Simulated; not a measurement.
```sh
dft run in.yaml --threads 2 --pin off --events-out ev --progress --plain --max-ram 4352MiB
```

```yaml
crystal:
  periodic: [false, false, false]
  atoms:
    - {symbol: B, position_ang: [-0.495290, -0.232939, -1.321571]}
    - {symbol: Si, position_ang: [-0.156876, -1.796185, -0.229563]}
    - {symbol: C, position_ang: [-0.808688, -1.031699, 1.258643]}
    - {symbol: Si, position_ang: [-0.230171, 0.470539, 0.463251]}
    - {symbol: H, position_ang: [-1.090617, 0.049958, -2.310102]}
    - {symbol: H, position_ang: [0.359392, 1.656768, 1.137637]}
    - {symbol: H, position_ang: [0.513833, -3.119472, -0.322182]}
basis:
  gaussian: {orbitals: def2-TZVPP}
correlation: {method: ccsd_t}
```

Work out the structure from the coordinates.

The molecule is CH₃BSi₂. The point group is Cs.

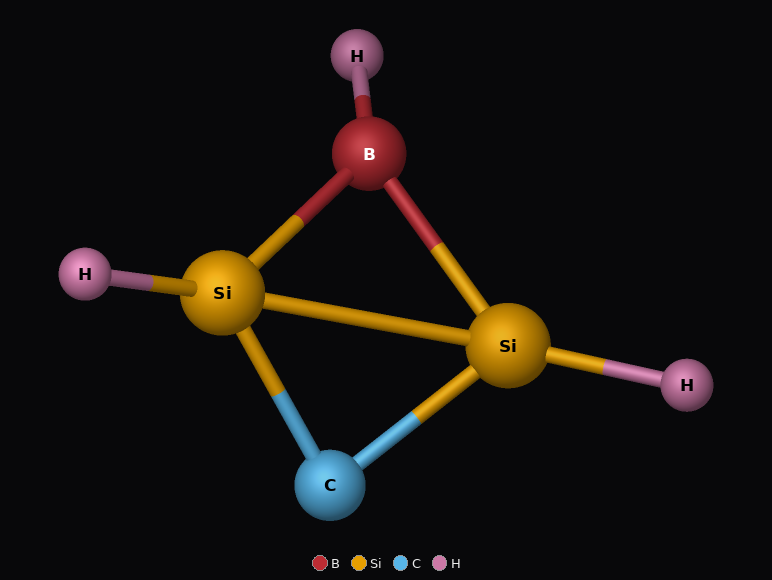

Time and hardware: the CCSD(T)/def2-TZVPP run behind this (7 atoms in its input) took 38 s of wall time on 2 threads of Arm Neoverse V1. The host was shared, and the program was a development build.
